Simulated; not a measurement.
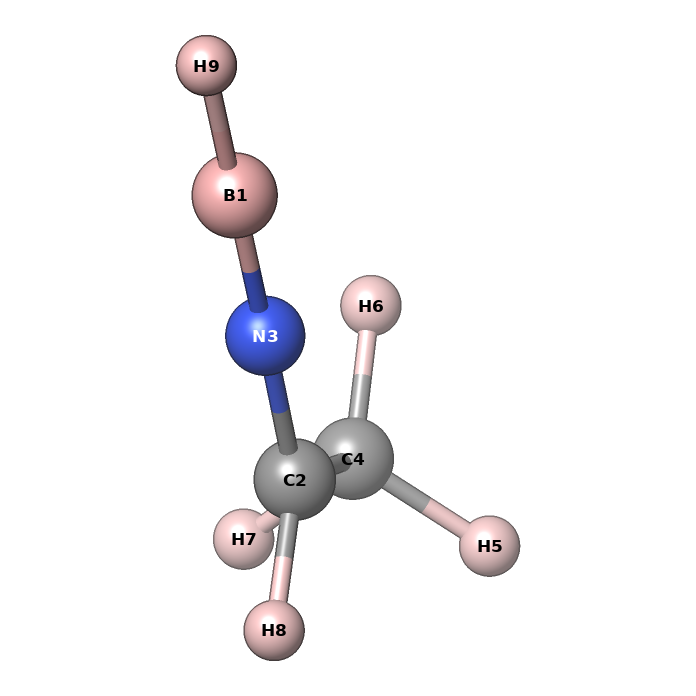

C4 lies behind C2. The molecule seen a little off the C2–C4 bond, C2 in front. Distant atoms are faded towards the background colour. State: charge +1, singlet. Computed geometry: PBE-D4/def2-SVP optimisation. No frequency run is at hand to confirm it as a minimum.

**What is the torsion angle N3–C2–C4–H5? The sign is positive where the front bond must turn clockwise to cover the back bond.**

125°, anticlinal.

Run time: the calculation behind this (9 atoms in its input) took 17 s (wall time) on 2 threads of Intel Xeon 6975P-C. The host was shared with other jobs. The program was a development build.
